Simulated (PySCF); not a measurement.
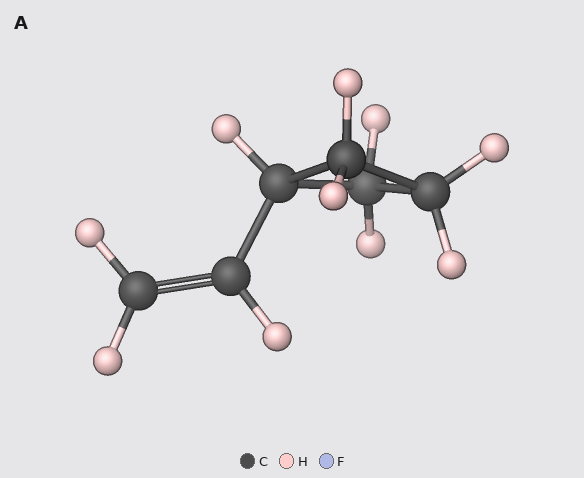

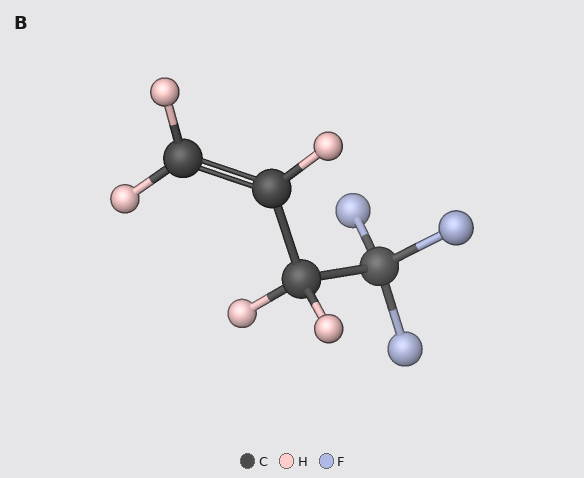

Two related species, optimised with PBE0-D3(BJ)/def2-SVP; properties computed with PySCF 2.14.0. Both: charge 0, singlet.

**Identify both.**

A is C6H10 (C=CC1CCC1), B is C4H5F3 (C=CCC(F)(F)F).

Compare them. With CAM-B3LYP/def2-SVPD: dipole moment (D), HOMO–LUMO gap (eV), HOMO energy (Kohn–Sham orbital) (eV), lowest vertical singlet excitation (eV), mean static polarisability (bohr³).

| quantity | A | B |
| --- | --- | --- |
| dipole moment (D) | 0.47 | 2.34 |
| HOMO–LUMO gap (eV) | 9.98 | 10.27 |
| HOMO energy (Kohn–Sham orbital) (eV) | −8.56 | −9.43 |
| lowest vertical singlet excitation (eV) | 7.23 | 7.54 |
| mean static polarisability (bohr³) | 71.6 | 52.3 |

Each is one conformer, and no frequency run is at hand to confirm it as a minimum.

Time and hardware: 4 timed runs behind this (inputs of 12 to 16 atoms) took 31 to 49 s of wall time each, on one thread of Arm Neoverse V2. The hosts were shared, so the times are rough.
